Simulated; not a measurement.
| atom | x (Å) | y (Å) | z (Å) |
| --- | --- | --- | --- |
| C | -1.7670 | -0.8867 | 2.5240 |
| C | -2.0169 | -1.3247 | 1.0813 |
| C | -1.1847 | -0.6273 | -0.0527 |
| C | -1.5603 | -1.3223 | -1.3712 |
| C | 0.3188 | -0.7228 | 0.3150 |
| C | 1.4200 | -0.2938 | -0.7080 |
| C | 1.6638 | -1.3378 | -1.8111 |
| C | 1.1431 | 1.0923 | -1.3278 |
| C | 2.7191 | -0.2094 | 0.1185 |
| O | 3.6721 | -0.9607 | 0.0235 |
| O | 2.6818 | 0.8187 | 1.0061 |
| C | 3.8393 | 0.9572 | 1.8354 |
| C | -1.6107 | 0.8459 | -0.0312 |
| O | -1.2448 | 1.6675 | 0.7917 |
| O | -2.5090 | 1.1423 | -1.0057 |
| C | -2.9935 | 2.4903 | -0.9992 |
| H | -1.9054 | 0.2045 | 2.6528 |
| H | -0.7412 | -1.1334 | 2.8630 |
| H | -2.4708 | -1.4064 | 3.2051 |
| H | -3.0915 | -1.1866 | 0.8306 |
| H | -1.8238 | -2.4158 | 0.9825 |
| H | -2.6603 | -1.3689 | -1.4866 |
| H | -1.1642 | -0.7946 | -2.2580 |
| H | -1.1682 | -2.3589 | -1.3776 |
| H | 0.5279 | -1.7742 | 0.6098 |
| H | 0.4551 | -0.1004 | 1.2197 |
| H | 1.8216 | -2.3456 | -1.3803 |
| H | 2.5776 | -1.0841 | -2.3833 |
| H | 0.8179 | -1.3849 | -2.5189 |
| H | 1.9851 | 1.3981 | -1.9818 |
| H | 0.2320 | 1.0637 | -1.9589 |
| H | 1.0037 | 1.8628 | -0.5486 |
| H | 3.9866 | 0.0554 | 2.4646 |
| H | 3.6578 | 1.8432 | 2.4700 |
| H | 4.7522 | 1.0993 | 1.2216 |
| H | -3.7270 | 2.5569 | -1.8226 |
| H | -2.1631 | 3.2071 | -1.1621 |
| H | -3.4729 | 2.7342 | -0.0298 |

Geometry: PBE-D4/def2-SVP.

Level of theory: RKS PBE0-D4/def2-TZVP.

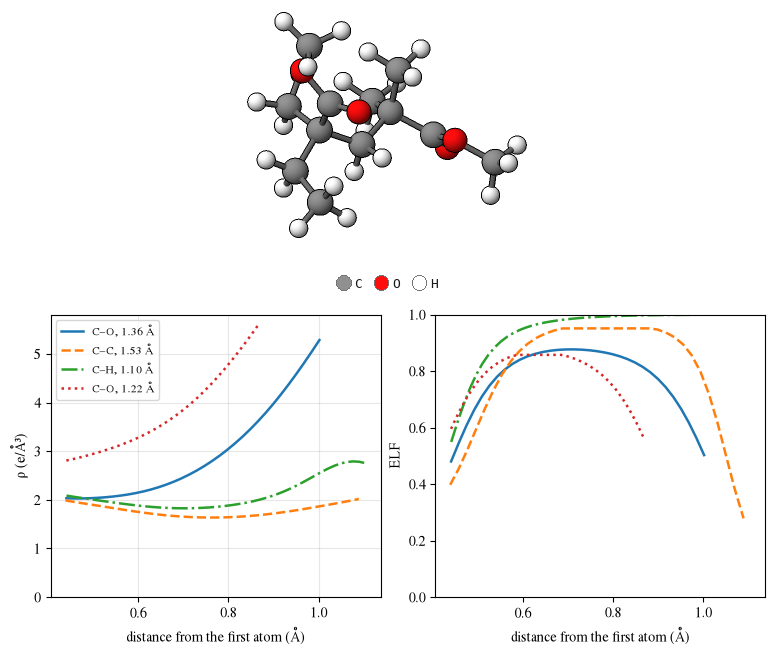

C₁₂H₂₂O₄ (SMILES CCC(C)(CC(C)(C)C(=O)OC)C(=O)OC). Electron density and ELF along straight lines between neighbouring atoms. The curves leave out the atomic cores. The structure is drawn too.

Q: What kind of bonding do the profiles show?

A: C–O (1.36 Å): ρ at the midpoint is about 2.4 e/Å³, with its minimum of 2 e/Å³ about 0.5 Å from C; the ELF peaks at about 0.90 between the atoms; a polar covalent bond.
C–C (1.53 Å): ρ at the midpoint is about 1.6 e/Å³; the ELF peaks at about 0.95 between the atoms: a covalent bond.
C–H (1.10 Å): ρ is about 1.9 e/Å³ halfway; the ELF climbs to about 1 towards the hydrogen, as it does in any bond to H (an ordinary covalent bond to hydrogen).
C–O (1.22 Å): ρ at the midpoint is about 3.3 e/Å³; the ELF peaks at about 0.85 between the atoms: a multiple bond.

Cost: the PBE0-D4/def2-TZVP single point behind this (38 atoms in its input) took 4.4 s of wall time on one NVIDIA H100 GPU, with 2 threads of AMD EPYC 7R13. Launch command: `dft run in.yaml --threads 2 --pin off --events-out ev --progress --plain --max-ram 22528MiB --backend cuda --devices 0, --max-vram 18GiB`. The host and GPU were shared, so the time is rough. The program was a development build.
